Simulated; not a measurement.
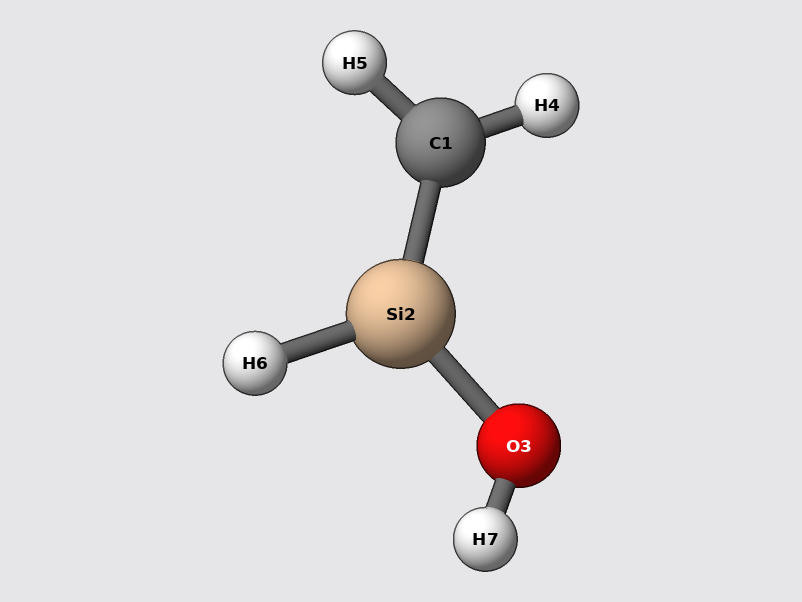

The questions are on Mulliken charges. Computed geometry: PBE0-D4/def2-TZVP optimisation. No frequency run is at hand to confirm it as a minimum. Method: RKS PBE0-D4/def2-TZVP.

List the Mulliken charges.

```csv
atom,value (e)
C1,−0.53
Si2,0.42
O3,−0.50
H4,0.15
H5,0.15
H6,−0.01
H7,0.33
```

Mulliken values depend strongly on the basis set and can even reverse the polarity of a bond.

The PBE0-D4/def2-TZVP run behind this (7 atoms in its input) needed 11 s of wall time on 2 threads of Arm Neoverse V2. The host was shared, and the program was a development build.
